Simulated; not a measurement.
**Run report: GeH₂, geometry relaxation**

The run: geometry relaxation of GeH₂. Method and program: B3LYP/def2-SVP, RKS.

Figures and captions count atoms from 1; the log counts them from 0 in places.

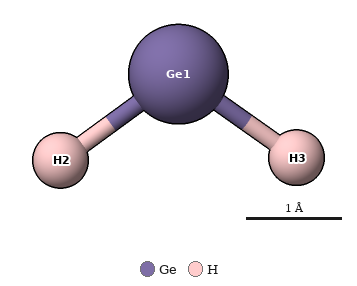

The input geometry (ball-and-stick view, seen on its broad side; atoms are numbered from 1 in the order of the input). Sticks mark near contacts. Bond lengths as drawn: Ge–H 1.54 Å.

## Summary

| quantity | value |
| --- | --- |
| outcome | converged |
| total energy | −2077.932431 hartree |
| basis functions | 42 |
| largest force | 0.004 eV/Å |
| SCF solution under orbital rotations | stable |
| dipole moment | 0.13 D |
| hardware | 1 thread of Intel Xeon @ 2.50GHz (Skylake/Cascade Lake), 32 GiB of memory available, shared host |
| wall time | 3.9 s |
| peak memory | 0.11 GiB |

## The input
```yaml
crystal:
  periodic: [false, false, false]
  atoms:
    - symbol: Ge
      position_ang: [1.417000, -0.002300, -0.444500]
    - symbol: H
      position_ang: [1.843400, -0.708900, 0.852500]
    - symbol: H
      position_ang: [2.670300, 0.239800, -1.303100]
basis:
  gaussian:
    orbitals: def2-SVP
hamiltonian:
  xc: {name: B3LYP}
relax: {}
```

Launch command:
```bash
dft run input.yaml --threads 1 --pin off --max-ram 3480MiB --events-out events.jsonl --progress --plain --runs-dir runs
```

## Output
```
The last accepted step is kept in runs//last_step.txt (removed where the run ends without a failure and the disk answers)
Functional definition: B3LYP
  name "B3LYP"
  parameter a0 = 0.2
  parameter ax = 0.72
  parameter ac = 0.81
  exchange = (1 - a0 - ax)*slater_x + ax*b88_x + a0*exact_x
  correlation = (1 - ac)*vwn_rpa_c + ac*lyp_c
452 factors; integrals over basis functions are off by at most 1.7e-4 eV
mean field evaluation 1: about -56542.8020 eV, gradient 1.4e1 eV
mean field evaluation 2: about -56543.0353 eV, gradient 1.2e1 eV
mean field evaluation 4: about -56543.1720 eV, gradient 1.3e-1 eV
mean field evaluation 8: about -56543.1733 eV, gradient 4.0e-3 eV
mean field -56543.17325085 eV, -2077.9232906292 hartree, gradient 1.9e-5 eV, S^2 0.000000; 0 other end points of the search recorded, 0 dependent functions left out
the calculation of the forces begins
reference -56543.17343418 eV, -2077.9232973664 hartree; 17, 17 occupied and 25, 25 virtual orbitals, 452 factors
relax step   1: F+E_penalty+E_count = -56543.17325085 eV  Δ(F+E_penalty+E_count) = +0.000e0 eV  max|allowed force component| = 2.204e0 eV/Å  Δτ_max = 0.0000 Å  (23 SCF iters, accepted)
these checks for a lower state are left out or cut short: starts, cluster_reference, orbital_swaps, neighbouring_geometries, increment
452 factors; integrals over basis functions are off by at most 1.8e-4 eV
mean field evaluation 16: about -56543.3995 eV, gradient 1.4e-1 eV
mean field -56543.39964583 eV, -2077.9316104913 hartree, gradient 1.5e-5 eV, S^2 0.000000; 0 other end points of the search recorded, 0 dependent functions left out
the calculation of the forces begins
reference -56543.39982750 eV, -2077.9316171675 hartree; 17, 17 occupied and 25, 25 virtual orbitals, 452 factors
relax step   2: F+E_penalty+E_count = -56543.39964583 eV  Δ(F+E_penalty+E_count) = -2.264e-1 eV  max|allowed force component| = 5.894e-1 eV/Å  Δτ_max = 0.1964 Å  (26 SCF iters, accepted)
these checks for a lower state are left out or cut short: starts, cluster_reference, orbital_swaps, neighbouring_geometries, increment
452 factors; integrals over basis functions are off by at most 1.7e-4 eV
mean field -56543.42056636 eV, -2077.9323793068 hartree, gradient 2.2e-5 eV, S^2 0.000000; 0 other end points of the search recorded, 0 dependent functions left out
the calculation of the forces begins
reference -56543.42074842 eV, -2077.9323859973 hartree; 17, 17 occupied and 25, 25 virtual orbitals, 452 factors
relax step   3: F+E_penalty+E_count = -56543.42056636 eV  Δ(F+E_penalty+E_count) = -2.092e-2 eV  max|allowed force component| = 7.192e-2 eV/Å  Δτ_max = 0.0620 Å  (23 SCF iters, accepted)
these checks for a lower state are left out or cut short: starts, cluster_reference, orbital_swaps, neighbouring_geometries, increment
452 factors; integrals over basis functions are off by at most 1.6e-4 eV
mean field evaluation 32: about -56543.4218 eV, gradient 2.0e-5 eV
mean field -56543.42178151 eV, -2077.9324239628 hartree, gradient 2.0e-5 eV, S^2 0.000000; 0 other end points of the search recorded, 0 dependent functions left out
the calculation of the forces begins
reference -56543.42196338 eV, -2077.9324306461 hartree; 17, 17 occupied and 25, 25 virtual orbitals, 452 factors
relax step   4: F+E_penalty+E_count = -56543.42178151 eV  Δ(F+E_penalty+E_count) = -1.215e-3 eV  max|allowed force component| = 3.930e-3 eV/Å  Δτ_max = 0.0146 Å  (23 SCF iters, accepted)
```

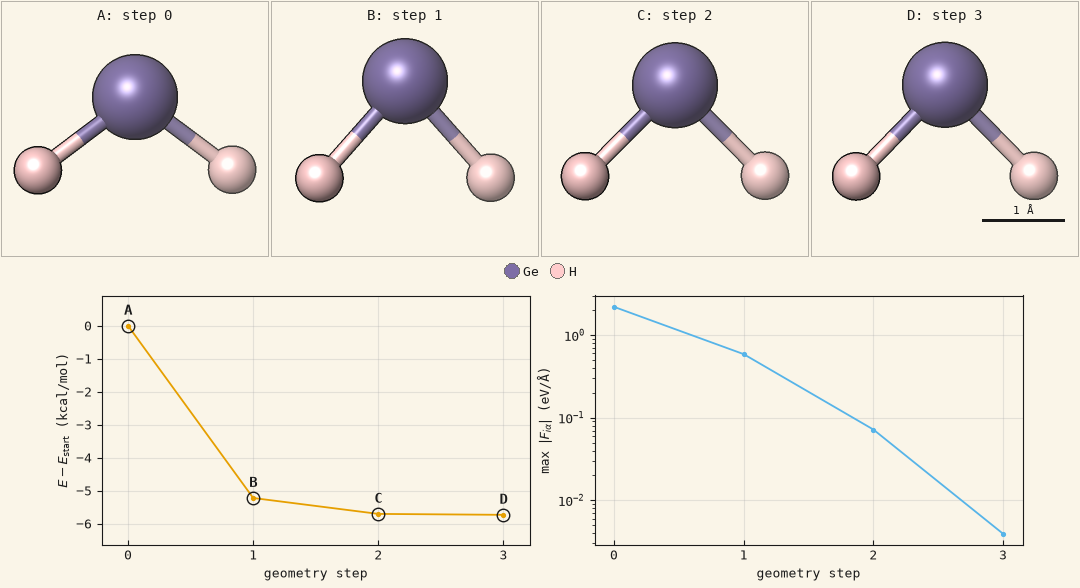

Frames of the relaxation (ball-and-stick view, seen at an oblique angle) above the curves, on which the letters mark them (the first geometry is step 0 here and step 1 in the log).

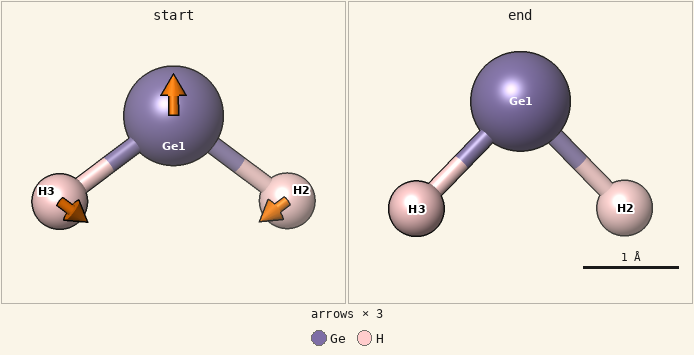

Before (left) and after (right) the relaxation, at one scale (ball-and-stick view, seen at an oblique angle). The orange arrows give the displacements, magnified 3 times. The atom that moves furthest after the best rigid fit is Ge1 (0.15 Å). Largest moves by element: Ge 0.15 Å, H 0.13 Å. Distances before and after: Ge1–H2 1.537 → 1.604 Å. Among the angles that change: H2–Ge1–H3 108.5° → 90.8°. The energy falls by 5.73 kcal/mol in 3 geometry steps. Largest force component: 2.2 eV/Å at the start, 0.0039 eV/Å at the end. (Atoms are counted from 1 in the order of the input.)

```
452 factors; integrals over basis functions are off by at most 1.6e-4 eV
mean field -56543.42178151 eV, -2077.9324239628 hartree, gradient 2.0e-5 eV, S^2 0.000000; 1 other end points of the search recorded, 0 dependent functions left out
the calculation of the forces begins
reference -56543.42196338 eV, -2077.9324306461 hartree; 17, 17 occupied and 25, 25 virtual orbitals, 452 factors
Total energy: -56543.42196338 eV, -2077.9324306461 hartree
Atom 0 at     1.275143     0.037128    -0.481927 Å, force     0.001406    -0.000404     0.000397 eV/Å
Atom 1 at     1.949626    -0.688368     0.779702 Å, force     0.000712     0.001846    -0.003930 eV/Å
Atom 2 at     2.705931     0.179839    -1.192876 Å, force    -0.002118    -0.001443     0.003533 eV/Å
Dipole moment:    -0.025664     0.007105    -0.006714 e Å
```

## Trajectory as extended XYZ (Å, eV, eV/Å), 4 frames, from step=1 to step=4
```
3
Properties=species:S:1:pos:R:3:forces:R:3 step=1 energy=-56543.17325
Ge    1.4170   -0.0023   -0.4445   -2.2044   0.6171  -0.5905
H     1.8434   -0.7089    0.8525    1.0105  -0.4214   0.5496
H     2.6703    0.2398   -1.3031    1.1939  -0.1957   0.0409
3
Properties=species:S:1:pos:R:3:forces:R:3 step=2 energy=-56543.39965
Ge    1.2335    0.0486   -0.4927    0.5894  -0.1616   0.1511
H     1.9844   -0.6780    0.7485   -0.3039   0.0680  -0.0471
H     2.7128    0.1580   -1.1509   -0.2855   0.0936  -0.1040
3
Properties=species:S:1:pos:R:3:forces:R:3 step=3 energy=-56543.42057
Ge    1.2807    0.0356   -0.4805    0.0038  -0.0011   0.0011
H     1.9421   -0.6930    0.7913    0.0254   0.0320  -0.0719
H     2.7079    0.1860   -1.2059   -0.0292  -0.0309   0.0708
3
Properties=species:S:1:pos:R:3:forces:R:3 step=4 energy=-56543.42178
Ge    1.2751    0.0371   -0.4819    0.0014  -0.0004   0.0004
H     1.9496   -0.6884    0.7797    0.0007   0.0018  -0.0039
H     2.7059    0.1798   -1.1929   -0.0021  -0.0014   0.0035
```

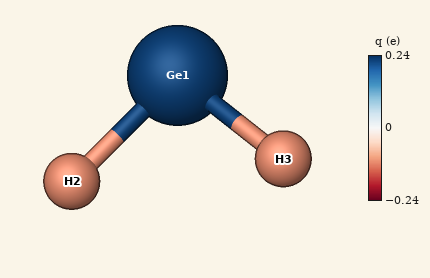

Mulliken charges, as the colour of each atom (ball-and-stick view, seen at a tilt; atoms are numbered from 1 in the order of the input). By element: Ge +0.22 and H −0.11 e.
